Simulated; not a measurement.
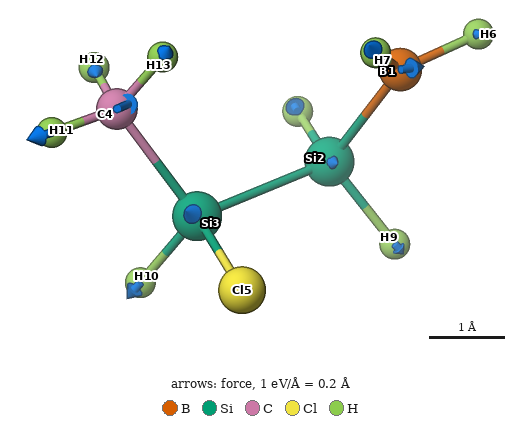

Starting geometry of CH$_{8}$BClSi$_{2}$ (coarse preliminary run) with the computed forces as blue arrows. A ball-and-stick model, seen at a tilt.

The start comes from a force field.

Computed with RKS PBE-D4/def2-SVP.

Input file:
```yaml
crystal:
  periodic: [false, false, false]
  atoms:
    - {symbol: B, position_ang: [-0.471400, 1.578700, 1.478100]}
    - {symbol: Si, position_ang: [-1.163100, 0.909700, -0.221600]}
    - {symbol: Si, position_ang: [0.393600, -0.369600, -1.140500]}
    - {symbol: C, position_ang: [0.902800, -1.759400, 0.037700]}
    - {symbol: Cl, position_ang: [2.146800, 0.770400, -1.474900]}
    - {symbol: H, position_ang: [-1.213300, 2.347200, 2.107500]}
    - {symbol: H, position_ang: [0.589500, 1.350400, 1.853900]}
    - {symbol: H, position_ang: [-2.327600, 0.123100, 0.006400]}
    - {symbol: H, position_ang: [-1.469300, 2.038100, -1.091800]}
    - {symbol: H, position_ang: [-0.052400, -0.917800, -2.379800]}
    - {symbol: H, position_ang: [1.604000, -2.411500, -0.386800]}
    - {symbol: H, position_ang: [-0.064900, -2.365600, 0.239400]}
    - {symbol: H, position_ang: [1.145900, -1.328500, 0.987000]}
basis:
  gaussian: {orbitals: def2-SVP}
hamiltonian: {xc: pbe, dispersion: d4}
relax: {f_tol: 0.03, max_steps: 200}
```

Run as
```bash
dft run in.yaml --threads 4 --pin off --events-out ev --progress --plain --max-ram 10444MiB
```

What follows when this structure is relaxed?

It isn't relaxed: the largest force vector, on C4, is 3.74 eV/Å. The final displacements have little in common with the starting forces (cosine between the two patterns −0.03). The energy falls by 0.826 eV in 30 accepted moves (34 points after the start). Largest force component: 3.7 eV/Å at the start, 0.013 eV/Å at the end. The line search rejected the trial steps at points 10, 17, 20, 24 of the run, counted from 0. H6 moves most after the best rigid fit: 1.87 Å. By element the largest moves are H 1.87 Å, Cl 1.39 Å, B 0.67 Å, Si 0.38 Å, C 0.30 Å. Near-neighbour distances that change, for instance: B1–Cl5 4.028 → 2.227 Å, Si2–Si3 2.215 → 2.340 Å, Si3–Cl5 2.118 → 2.211 Å, B1–Si2 1.953 → 2.041 Å. Among the angles between lasting bonds that change: Si2–Si3–Cl5 109.7° → 87.7°, B1–Si2–Si3 108.1° → 86.8°, Si2–Si3–H10 111.3° → 124.7°. Among other motions, groups turn about Si2–Si3 by about 45°. The run took 54 s on 4 threads of Arm Neoverse V2, with other jobs on the host.
